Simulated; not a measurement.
# Filling a parabolic well with ω = 1.56 hartree*, 25 to 31 electrons, part 2 of 2

a radial solver, non-relativistic spin-polarised Kohn-Sham, exchange-only LDA, spherically averaged shells. The steps go on from the part before.

### Step 6. 29 electrons

Trying: add 1f down. The run's settings:

```ini
kind = parabolic
xc = LDAX
omega = 1.56  # hartree
z = 0  # e
electrons = 29
background = 0  # e
configuration = 1s2 1p6 1d10 2s2 1f(up 7, down 2)
```

From the run's result record (rounded, not every field):

```text
{
  "status": "converged",
  "energy_total [hartree]": 367.177003,
  "energy_kinetic [hartree]": 45.2666,
  "energy_external [hartree]": 137.4812,
  "energy_hartree [hartree]": 199.4554,
  "energy_xc [hartree]": -15.02619,
  "energy_background [hartree]": 0.0,
  "orbitals [level, occupation, hartree, mean radius in bohr]": [
    ["1s up", 1, 17.8139, 1.33927],
    ["1p up", 3, 18.5314, 1.6954],
    ["1d up", 5, 19.3259, 1.94354],
    ["2s up", 1, 19.4656, 1.69606],
    ["1f up", 7, 20.195, 2.13676],
    ["1s down", 1, 17.8561, 1.31655],
    ["1p down", 3, 18.5975, 1.68088],
    ["1d down", 5, 19.4051, 1.93684],
    ["2s down", 1, 19.5217, 1.70551],
    ["1f down", 2, 20.2799, 2.13553]
  ],
  "r2_mean [bohr^2]": 3.896064,
  "mag [bohr magneton]": 5,
  "err": 4.2e-10
}
```

Trying: add 2p up. Changed: configuration = 1s2 1p6 1d10 2s2 1f(up 7, down 1) 2p(up 1, down 0).

Result:

```text
{
  "status": "converged",
  "energy_total [hartree]": 367.325687,
  "energy_kinetic [hartree]": 45.30227,
  "energy_external [hartree]": 137.5427,
  "energy_hartree [hartree]": 199.5455,
  "energy_xc [hartree]": -15.06471,
  "energy_background [hartree]": 0.0,
  "orbitals [level, occupation, hartree, mean radius in bohr]": [
    ["1s up", 1, 17.8273, 1.35781],
    ["1p up", 3, 18.5264, 1.70503],
    ["1d up", 5, 19.3123, 1.94853],
    ["2s up", 1, 19.4747, 1.69435],
    ["1f up", 7, 20.1771, 2.13913],
    ["2p up", 1, 20.4347, 1.89679],
    ["1s down", 1, 17.9054, 1.33976],
    ["1p down", 3, 18.6227, 1.69228],
    ["1d down", 5, 19.4201, 1.94103],
    ["2s down", 1, 19.5667, 1.69914],
    ["1f down", 1, 20.2914, 2.1364]
  ],
  "r2_mean [bohr^2]": 3.897806,
  "mag [bohr magneton]": 7,
  "err": 6.7e-11
}
```

Trying: add 2p down. Changed: configuration = 1s2 1p6 1d10 2s2 1f(up 7, down 1) 2p(up 0, down 1).

Result:

```text
{
  "status": "converged",
  "energy_total [hartree]": 367.39108,
  "energy_kinetic [hartree]": 45.30115,
  "energy_external [hartree]": 137.5641,
  "energy_hartree [hartree]": 199.5269,
  "energy_xc [hartree]": -15.00101,
  "energy_background [hartree]": 0.0,
  "orbitals [level, occupation, hartree, mean radius in bohr]": [
    ["1s up", 1, 17.8501, 1.3677],
    ["1p up", 3, 18.5396, 1.70956],
    ["1d up", 5, 19.3215, 1.94905],
    ["2s up", 1, 19.4977, 1.68772],
    ["1f up", 7, 20.186, 2.13795],
    ["1s down", 1, 17.8779, 1.32993],
    ["1p down", 3, 18.6053, 1.68774],
    ["1d down", 5, 19.4067, 1.94108],
    ["2s down", 1, 19.5396, 1.70719],
    ["1f down", 1, 20.2778, 2.13846],
    ["2p down", 1, 20.4971, 1.90391]
  ],
  "r2_mean [bohr^2]": 3.898413,
  "mag [bohr magneton]": 5,
  "err": 8.5e-10
}
```

Trying: move 1f down to 2p up: the same state as a run above.

Trying: move 1f down to 2p down: the same state as a run above.

Trying: move 1f up to 1f down. Changed: configuration = 1s2 1p6 1d10 2s2 1f(up 6, down 3).

Result:

```text
{
  "status": "converged",
  "energy_total [hartree]": 367.244735,
  "energy_kinetic [hartree]": 45.25817,
  "energy_external [hartree]": 137.501,
  "energy_hartree [hartree]": 199.442,
  "energy_xc [hartree]": -14.95639,
  "energy_background [hartree]": 0.0,
  "orbitals [level, occupation, hartree, mean radius in bohr]": [
    ["1s up", 1, 17.8211, 1.33498],
    ["1p up", 3, 18.543, 1.6928],
    ["1d up", 5, 19.3398, 1.9424],
    ["2s up", 1, 19.4749, 1.69786],
    ["1f up", 6, 20.2098, 2.1366],
    ["1s down", 1, 17.8463, 1.32143],
    ["1p down", 3, 18.5824, 1.68417],
    ["1d down", 5, 19.387, 1.93846],
    ["2s down", 1, 19.5083, 1.70354],
    ["1f down", 3, 20.2605, 2.13591]
  ],
  "r2_mean [bohr^2]": 3.896624,
  "mag [bohr magneton]": 3,
  "err": 1.8e-09
}
```

Trying: move 1f up to 2p up. Changed: configuration = 1s2 1p6 1d10 2s2 1f(up 6, down 2) 2p(up 1, down 0).

Result:

```text
{
  "status": "converged",
  "energy_total [hartree]": 367.422342,
  "energy_kinetic [hartree]": 45.29147,
  "energy_external [hartree]": 137.5713,
  "energy_hartree [hartree]": 199.5253,
  "energy_xc [hartree]": -14.96572,
  "energy_background [hartree]": 0.0,
  "orbitals [level, occupation, hartree, mean radius in bohr]": [
    ["1s up", 1, 17.8341, 1.35347],
    ["1p up", 3, 18.5375, 1.70248],
    ["1d up", 5, 19.3256, 1.94748],
    ["2s up", 1, 19.4832, 1.6963],
    ["1f up", 6, 20.1913, 2.13906],
    ["2p up", 1, 20.443, 1.89769],
    ["1s down", 1, 17.8944, 1.34495],
    ["1p down", 3, 18.6064, 1.69574],
    ["1d down", 5, 19.4007, 1.94279],
    ["2s down", 1, 19.5523, 1.69713],
    ["1f down", 2, 20.2705, 2.13689]
  ],
  "r2_mean [bohr^2]": 3.898617,
  "mag [bohr magneton]": 5,
  "err": 2.2e-10
}
```

| candidate | configuration | above the lowest (hartree*) |
| --- | --- | --- |
| add 1f down | 1s2 1p6 1d10 2s2 1f(up 7, down 2) | lowest |
| add 2p up | 1s2 1p6 1d10 2s2 1f(up 7, down 1) 2p(up 1, down 0) | 0.149 |
| add 2p down | 1s2 1p6 1d10 2s2 1f(up 7, down 1) 2p(up 0, down 1) | 0.214 |
| move 1f down to 2p up | 1s2 1p6 1d10 2s2 1f(up 7, down 1) 2p(up 1, down 0) | 0.149 |
| move 1f down to 2p down | 1s2 1p6 1d10 2s2 1f(up 7, down 1) 2p(up 0, down 1) | 0.214 |
| move 1f up to 1f down | 1s2 1p6 1d10 2s2 1f(up 6, down 3) | 0.0677 |
| move 1f up to 2p up | 1s2 1p6 1d10 2s2 1f(up 6, down 2) 2p(up 1, down 0) | 0.245 |

The series goes on from 1s2 1p6 1d10 2s2 1f(up 7, down 2).

### Step 7. Electron number 30

Trying: add 1f down. The run's settings:

```ini
kind = parabolic
xc = LDAX
omega = 1.56  # hartree
z = 0  # e
electrons = 30
background = 0  # e
configuration = 1s2 1p6 1d10 2s2 1f(up 7, down 3)
```

From the run's result record (rounded, not every field):

```text
{
  "status": "converged",
  "energy_total [hartree]": 387.647508,
  "energy_kinetic [hartree]": 46.89594,
  "energy_external [hartree]": 144.8478,
  "energy_hartree [hartree]": 211.45,
  "energy_xc [hartree]": -15.54624,
  "energy_background [hartree]": 0.0,
  "orbitals [level, occupation, hartree, mean radius in bohr]": [
    ["1s up", 1, 18.2317, 1.3407],
    ["1p up", 3, 18.9473, 1.70223],
    ["1d up", 5, 19.7352, 1.95357],
    ["2s up", 1, 19.8652, 1.70706],
    ["1f up", 7, 20.5954, 2.14845],
    ["1s down", 1, 18.2644, 1.32289],
    ["1p down", 3, 18.9985, 1.69095],
    ["1d down", 5, 19.7965, 1.94849],
    ["2s down", 1, 19.9085, 1.71465],
    ["1f down", 3, 20.6609, 2.14766]
  ],
  "r2_mean [bohr^2]": 3.967999,
  "mag [bohr magneton]": 4,
  "err": 3.8e-10
}
```

Trying: add 2p up. Changed: configuration = 1s2 1p6 1d10 2s2 1f(up 7, down 2) 2p(up 1, down 0).

Result:

```text
{
  "status": "converged",
  "energy_total [hartree]": 387.806942,
  "energy_kinetic [hartree]": 46.93157,
  "energy_external [hartree]": 144.9128,
  "energy_hartree [hartree]": 211.529,
  "energy_xc [hartree]": -15.56646,
  "energy_background [hartree]": 0.0,
  "orbitals [level, occupation, hartree, mean radius in bohr]": [
    ["1s up", 1, 18.2451, 1.35937],
    ["1p up", 3, 18.9422, 1.71194],
    ["1d up", 5, 19.7216, 1.95858],
    ["2s up", 1, 19.8739, 1.70526],
    ["1f up", 7, 20.5775, 2.1508],
    ["2p up", 1, 20.8256, 1.90551],
    ["1s down", 1, 18.3128, 1.34673],
    ["1p down", 3, 19.0226, 1.70274],
    ["1d down", 5, 19.8102, 1.9529],
    ["2s down", 1, 19.9521, 1.70805],
    ["1f down", 2, 20.6709, 2.14865]
  ],
  "r2_mean [bohr^2]": 3.96978,
  "mag [bohr magneton]": 6,
  "err": 1.3e-10
}
```

Trying: add 2p down. Changed: configuration = 1s2 1p6 1d10 2s2 1f(up 7, down 2) 2p(up 0, down 1).

Result:

```text
{
  "status": "converged",
  "energy_total [hartree]": 387.859297,
  "energy_kinetic [hartree]": 46.93072,
  "energy_external [hartree]": 144.93,
  "energy_hartree [hartree]": 211.5142,
  "energy_xc [hartree]": -15.51558,
  "energy_background [hartree]": 0.0,
  "orbitals [level, occupation, hartree, mean radius in bohr]": [
    ["1s up", 1, 18.2682, 1.36951],
    ["1p up", 3, 18.9555, 1.71666],
    ["1d up", 5, 19.7309, 1.95917],
    ["2s up", 1, 19.8968, 1.69847],
    ["1f up", 7, 20.5864, 2.14966],
    ["1s down", 1, 18.2859, 1.33662],
    ["1p down", 3, 19.0059, 1.69795],
    ["1d down", 5, 19.7976, 1.95268],
    ["2s down", 1, 19.9261, 1.71591],
    ["1f down", 2, 20.6584, 2.15043],
    ["2p down", 1, 20.8757, 1.91132]
  ],
  "r2_mean [bohr^2]": 3.97025,
  "mag [bohr magneton]": 4,
  "err": 1.4e-09
}
```

Trying: move 1f down to 2p up: the same state as a run above.

Trying: move 1f down to 2p down: the same state as a run above.

Trying: move 1f up to 1f down. Changed: configuration = 1s2 1p6 1d10 2s2 1f(up 6, down 4).

Result:

```text
{
  "status": "converged",
  "energy_total [hartree]": 387.696535,
  "energy_kinetic [hartree]": 46.8899,
  "energy_external [hartree]": 144.8621,
  "energy_hartree [hartree]": 211.4402,
  "energy_xc [hartree]": -15.49574,
  "energy_background [hartree]": 0.0,
  "orbitals [level, occupation, hartree, mean radius in bohr]": [
    ["1s up", 1, 18.239, 1.33644],
    ["1p up", 3, 18.9589, 1.69963],
    ["1d up", 5, 19.7491, 1.95244],
    ["2s up", 1, 19.8746, 1.70889],
    ["1f up", 6, 20.6102, 2.14831],
    ["1s down", 1, 18.2553, 1.32757],
    ["1p down", 3, 18.9844, 1.69403],
    ["1d down", 5, 19.7796, 1.94994],
    ["2s down", 1, 19.8962, 1.71268],
    ["1f down", 4, 20.6428, 2.14793]
  ],
  "r2_mean [bohr^2]": 3.968391,
  "mag [bohr magneton]": 2,
  "err": 8.3e-11
}
```

Trying: move 1f up to 2p up. Changed: configuration = 1s2 1p6 1d10 2s2 1f(up 6, down 3) 2p(up 1, down 0).

Result:

```text
{
  "status": "converged",
  "energy_total [hartree]": 387.88349,
  "energy_kinetic [hartree]": 46.92329,
  "energy_external [hartree]": 144.9356,
  "energy_hartree [hartree]": 211.5128,
  "energy_xc [hartree]": -15.48822,
  "energy_background [hartree]": 0.0,
  "orbitals [level, occupation, hartree, mean radius in bohr]": [
    ["1s up", 1, 18.252, 1.35507],
    ["1p up", 3, 18.9534, 1.7094],
    ["1d up", 5, 19.735, 1.95754],
    ["2s up", 1, 19.8826, 1.70723],
    ["1f up", 6, 20.5918, 2.15075],
    ["2p up", 1, 20.8341, 1.90645],
    ["1s down", 1, 18.3025, 1.35166],
    ["1p down", 3, 19.0074, 1.70593],
    ["1d down", 5, 19.7921, 1.95443],
    ["2s down", 1, 19.939, 1.70603],
    ["1f down", 3, 20.6516, 2.14899]
  ],
  "r2_mean [bohr^2]": 3.970403,
  "mag [bohr magneton]": 4,
  "err": 1.5e-10
}
```

| candidate | configuration | above the lowest (hartree*) |
| --- | --- | --- |
| add 1f down | 1s2 1p6 1d10 2s2 1f(up 7, down 3) | lowest |
| add 2p up | 1s2 1p6 1d10 2s2 1f(up 7, down 2) 2p(up 1, down 0) | 0.159 |
| add 2p down | 1s2 1p6 1d10 2s2 1f(up 7, down 2) 2p(up 0, down 1) | 0.212 |
| move 1f down to 2p up | 1s2 1p6 1d10 2s2 1f(up 7, down 2) 2p(up 1, down 0) | 0.159 |
| move 1f down to 2p down | 1s2 1p6 1d10 2s2 1f(up 7, down 2) 2p(up 0, down 1) | 0.212 |
| move 1f up to 1f down | 1s2 1p6 1d10 2s2 1f(up 6, down 4) | 0.0490 |
| move 1f up to 2p up | 1s2 1p6 1d10 2s2 1f(up 6, down 3) 2p(up 1, down 0) | 0.236 |

Kept: 1s2 1p6 1d10 2s2 1f(up 7, down 3).

From the same record, its empty bound levels (hartree) and its density (bohr, e/bohr³):

```text
empty: [["2p up", 20.825], ["1g up", 21.523], ["2d up", 21.836], ["2p down", 20.867], ["1g down", 21.589], ["2d down", 21.88]]
r: [0.07968, 0.2799, 0.4801, 0.6803, 0.8806, 1.081, 1.281, 1.481, 1.681, 1.882, 2.082, 2.282, 2.482, 2.683, 2.883, 3.083, 3.283, 3.483, 3.684, 3.884]
n: [0.6407, 0.6029, 0.54, 0.4802, 0.4486, 0.4546, 0.4864, 0.5175, 0.5194, 0.4753, 0.3889, 0.2805, 0.1764, 0.09567, 0.04474, 0.01795, 0.006164, 0.001817, 0.0004564, 9.888e-05]
```

### Step 8. 31 electrons

Trying: add 1f down. The run's settings:

```ini
kind = parabolic
xc = LDAX
omega = 1.56  # hartree
z = 0  # e
electrons = 31
background = 0  # e
configuration = 1s2 1p6 1d10 2s2 1f(up 7, down 4)
```

From the run's result record (rounded, not every field):

```text
{
  "status": "converged",
  "energy_total [hartree]": 408.498256,
  "energy_kinetic [hartree]": 48.49452,
  "energy_external [hartree]": 152.3309,
  "energy_hartree [hartree]": 223.7527,
  "energy_xc [hartree]": -16.07984,
  "energy_background [hartree]": 0.0,
  "orbitals [level, occupation, hartree, mean radius in bohr]": [
    ["1s up", 1, 18.6461, 1.342],
    ["1p up", 3, 19.3598, 1.70895],
    ["1d up", 5, 20.1415, 1.96351],
    ["2s up", 1, 20.2619, 1.71807],
    ["1f up", 7, 20.9929, 2.16006],
    ["1s down", 1, 18.6699, 1.32888],
    ["1p down", 3, 19.3971, 1.7007],
    ["1d down", 5, 20.186, 1.95989],
    ["2s down", 1, 20.2933, 1.72376],
    ["1f down", 4, 21.0404, 2.15959]
  ],
  "r2_mean [bohr^2]": 4.03838,
  "mag [bohr magneton]": 3,
  "err": 3.4e-10
}
```

Trying: add 2p up. Changed: configuration = 1s2 1p6 1d10 2s2 1f(up 7, down 3) 2p(up 1, down 0).

Result:

```text
{
  "status": "converged",
  "energy_total [hartree]": 408.667101,
  "energy_kinetic [hartree]": 48.53019,
  "energy_external [hartree]": 152.3991,
  "energy_hartree [hartree]": 223.8211,
  "energy_xc [hartree]": -16.08325,
  "energy_background [hartree]": 0.0,
  "orbitals [level, occupation, hartree, mean radius in bohr]": [
    ["1s up", 1, 18.6595, 1.3608],
    ["1p up", 3, 19.3548, 1.71875],
    ["1d up", 5, 20.1279, 1.96854],
    ["2s up", 1, 20.2703, 1.71617],
    ["1f up", 7, 20.9751, 2.1624],
    ["2p up", 1, 21.2139, 1.91418],
    ["1s down", 1, 18.7174, 1.35329],
    ["1p down", 3, 19.4202, 1.71283],
    ["1d down", 5, 20.1985, 1.96446],
    ["2s down", 1, 20.3358, 1.71692],
    ["1f down", 3, 21.0492, 2.16067]
  ],
  "r2_mean [bohr^2]": 4.040187,
  "mag [bohr magneton]": 5,
  "err": 1.3e-10
}
```

Trying: add 2p down. Changed: configuration = 1s2 1p6 1d10 2s2 1f(up 7, down 3) 2p(up 0, down 1).

Result:

```text
{
  "status": "converged",
  "energy_total [hartree]": 408.707475,
  "energy_kinetic [hartree]": 48.52956,
  "energy_external [hartree]": 152.4123,
  "energy_hartree [hartree]": 223.8097,
  "energy_xc [hartree]": -16.04409,
  "energy_background [hartree]": 0.0,
  "orbitals [level, occupation, hartree, mean radius in bohr]": [
    ["1s up", 1, 18.6829, 1.37116],
    ["1p up", 3, 19.3682, 1.72365],
    ["1d up", 5, 20.1372, 1.9692],
    ["2s up", 1, 20.2932, 1.70924],
    ["1f up", 7, 20.984, 2.16128],
    ["1s down", 1, 18.6912, 1.34294],
    ["1p down", 3, 19.4042, 1.70783],
    ["1d down", 5, 20.1868, 1.96404],
    ["2s down", 1, 20.3108, 1.72464],
    ["1f down", 3, 21.0377, 2.16222],
    ["2p down", 1, 21.2526, 1.91875]
  ],
  "r2_mean [bohr^2]": 4.040539,
  "mag [bohr magneton]": 3,
  "err": 4.9e-10
}
```

Trying: move 1f down to 2p up: the same state as a run above.

Trying: move 1f down to 2p down: the same state as a run above.

Trying: move 1f up to 1f down. Changed: configuration = 1s2 1p6 1d10 2s2 1f(up 6, down 5).

Result:

```text
{
  "status": "converged",
  "energy_total [hartree]": 408.529874,
  "energy_kinetic [hartree]": 48.49066,
  "energy_external [hartree]": 152.3402,
  "energy_hartree [hartree]": 223.7463,
  "energy_xc [hartree]": -16.04728,
  "energy_background [hartree]": 0.0,
  "orbitals [level, occupation, hartree, mean radius in bohr]": [
    ["1s up", 1, 18.6535, 1.33775],
    ["1p up", 3, 19.3715, 1.70634],
    ["1d up", 5, 20.1554, 1.96239],
    ["2s up", 1, 20.2715, 1.71992],
    ["1f up", 6, 21.0078, 2.15994],
    ["1s down", 1, 18.6614, 1.33338],
    ["1p down", 3, 19.3839, 1.7036],
    ["1d down", 5, 20.1702, 1.96119],
    ["2s down", 1, 20.282, 1.72182],
    ["1f down", 5, 21.0235, 2.15979]
  ],
  "r2_mean [bohr^2]": 4.038625,
  "mag [bohr magneton]": 1,
  "err": 1.8e-10
}
```

Trying: move 1f up to 2p up. Changed: configuration = 1s2 1p6 1d10 2s2 1f(up 6, down 4) 2p(up 1, down 0).

Result:

```text
{
  "status": "converged",
  "energy_total [hartree]": 408.725056,
  "energy_kinetic [hartree]": 48.52421,
  "energy_external [hartree]": 152.4164,
  "energy_hartree [hartree]": 223.8086,
  "energy_xc [hartree]": -16.02418,
  "energy_background [hartree]": 0.0,
  "orbitals [level, occupation, hartree, mean radius in bohr]": [
    ["1s up", 1, 18.6665, 1.35652],
    ["1p up", 3, 19.366, 1.71621],
    ["1d up", 5, 20.1413, 1.96751],
    ["2s up", 1, 20.2792, 1.71817],
    ["1f up", 6, 20.9894, 2.16237],
    ["2p up", 1, 21.2225, 1.91516],
    ["1s down", 1, 18.7079, 1.35801],
    ["1p down", 3, 19.406, 1.7158],
    ["1d down", 5, 20.1817, 1.96582],
    ["2s down", 1, 20.3238, 1.71491],
    ["1f down", 4, 21.0313, 2.1609]
  ],
  "r2_mean [bohr^2]": 4.040647,
  "mag [bohr magneton]": 3,
  "err": 1.8e-10
}
```

| candidate | configuration | above the lowest (hartree*) |
| --- | --- | --- |
| add 1f down | 1s2 1p6 1d10 2s2 1f(up 7, down 4) | lowest |
| add 2p up | 1s2 1p6 1d10 2s2 1f(up 7, down 3) 2p(up 1, down 0) | 0.169 |
| add 2p down | 1s2 1p6 1d10 2s2 1f(up 7, down 3) 2p(up 0, down 1) | 0.209 |
| move 1f down to 2p up | 1s2 1p6 1d10 2s2 1f(up 7, down 3) 2p(up 1, down 0) | 0.169 |
| move 1f down to 2p down | 1s2 1p6 1d10 2s2 1f(up 7, down 3) 2p(up 0, down 1) | 0.209 |
| move 1f up to 1f down | 1s2 1p6 1d10 2s2 1f(up 6, down 5) | 0.0316 |
| move 1f up to 2p up | 1s2 1p6 1d10 2s2 1f(up 6, down 4) 2p(up 1, down 0) | 0.227 |

The series goes on from 1s2 1p6 1d10 2s2 1f(up 7, down 4).

### Step 9. The series side by side

| N | configuration | unpaired | chemical potential (hartree*) | addition energy (hartree*) | rms radius (bohr*) |
| --- | --- | --- | --- | --- | --- |
| 25 | 1s2 1p6 1d10 2s2 1f(up 5, down 0) | 5 | 18.39 | 0.398 | 1.90 |
| 26 | 1s2 1p6 1d10 2s2 1f(up 6, down 0) | 6 | 18.79 | 0.396 | 1.92 |
| 27 | 1s2 1p6 1d10 2s2 1f(up 7, down 0) | 7 | 19.19 | 0.518 | 1.94 |
| 28 | 1s2 1p6 1d10 2s2 1f(up 7, down 1) | 6 | 19.71 | 0.383 | 1.96 |
| 29 | 1s2 1p6 1d10 2s2 1f(up 7, down 2) | 5 | 20.09 | 0.382 | 1.97 |
| 30 | 1s2 1p6 1d10 2s2 1f(up 7, down 3) | 4 | 20.47 | 0.380 | 1.99 |
| 31 | 1s2 1p6 1d10 2s2 1f(up 7, down 4) | 3 | 20.85 | - | 2.01 |

Chemical potential E(N) - E(N-1); addition energy E(N+1) + E(N-1) - 2E(N).

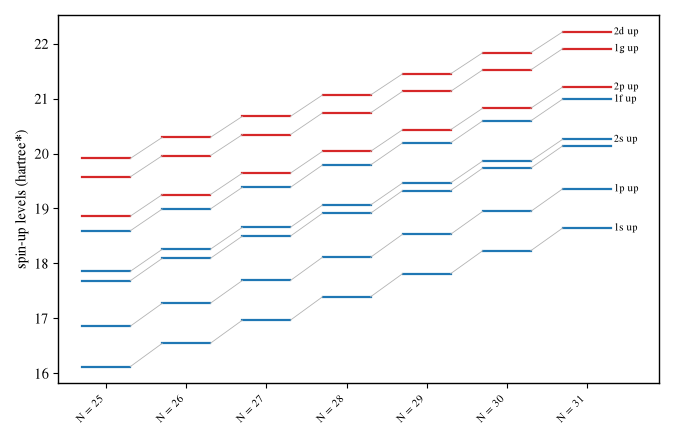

Spin-up levels of the kept configurations; wholly or partly filled blue, empty red.

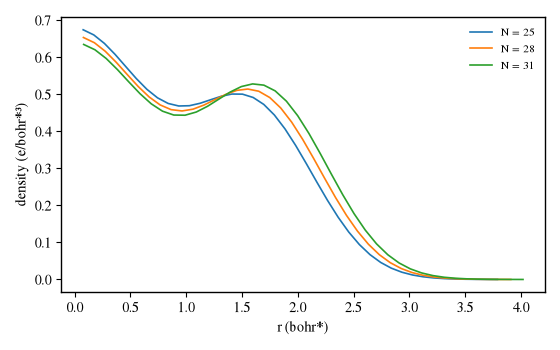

Electron densities along the radius.

### Step 10. What came out

The summary covers parts 1 to 2.

```
               quantity                                       value
     closed shells at N                          none in this range
largest addition energy  0.518 hartree* at N = 27 (of N = 25 to 30)
most unpaired electrons                                 7 at N = 27
configuration at N = 31           1s2 1p6 1d10 2s2 1f(up 7, down 4)
```

No closed-shell configuration falls in this range; the second difference peaks at N = 27, where a shell is half full. Among the lowest states kept at each count, up to 7 electrons are unpaired (N = 27), since exchange favours parallel spins. The model keeps every shell spherical, so real clusters and dots, which can deform, may order levels otherwise.
